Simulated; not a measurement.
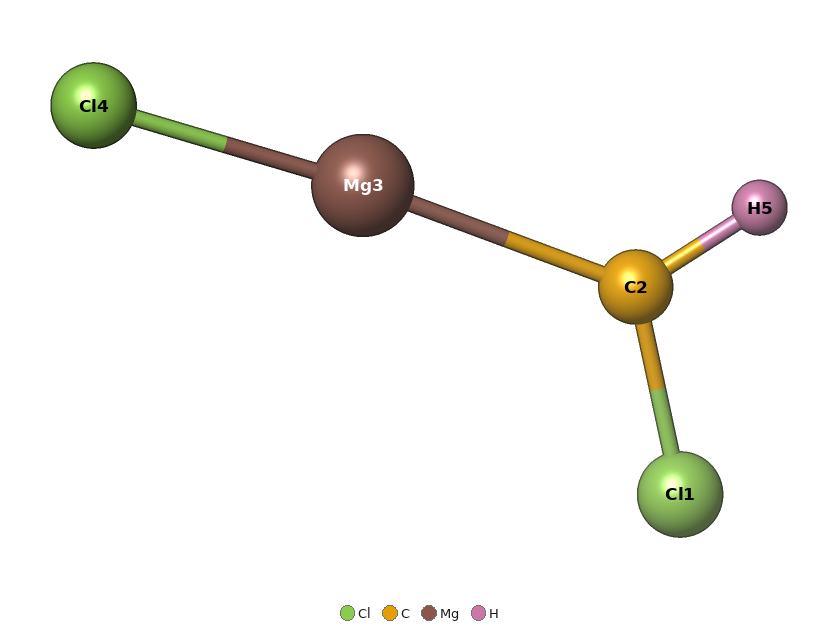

Numbered structure. Charge +1, singlet. Computed geometry: PBE0-D4/def2-TZVP optimisation. No frequency run is at hand to confirm it as a minimum.

### How are the neighbours of atom 3 arranged?

Mg3 has 2 neighbours (C2 at 2.21, Cl4 at 2.13 Å); the arrangement is linear.

### How are the neighbours of atom 2 arranged?

C2 has 3 neighbours (Cl1 at 1.62, Mg3 at 2.21, H5 at 1.10 Å); the arrangement is trigonal planar.

Run time: the PBE0-D4/def2-TZVP run behind this (5 atoms in its input) took 20 s of wall time on 2 threads of Arm Neoverse V1. The host was shared with other jobs. The program was a development build.
